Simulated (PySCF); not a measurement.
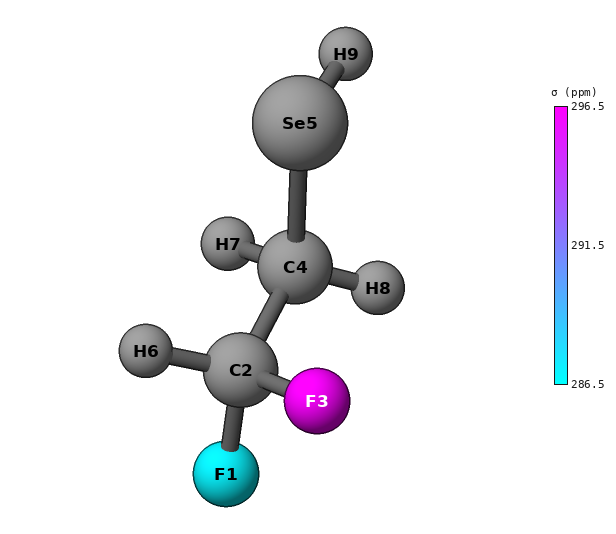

Atoms are coloured by their isotropic NMR shieldings (F only, the others grey). Geometry: a frame of a GFN2-xTB molecular-dynamics simulation, not a minimum. Properties computed with GIAO PBE0/pcSseg-1 NMR shielding, non-relativistic, gas phase (PySCF 2.14.0).

Give the isotropic NMR shieldings of the F atoms atom by atom.

| atom | σ (ppm) |
| --- | --- |
| F1 | 286.9 |
| F3 | 296.3 |

Run time: the PBE0/pcSseg-1 NMR shielding run behind this (9 atoms in its input) took 23 s on one thread (processor not recorded).
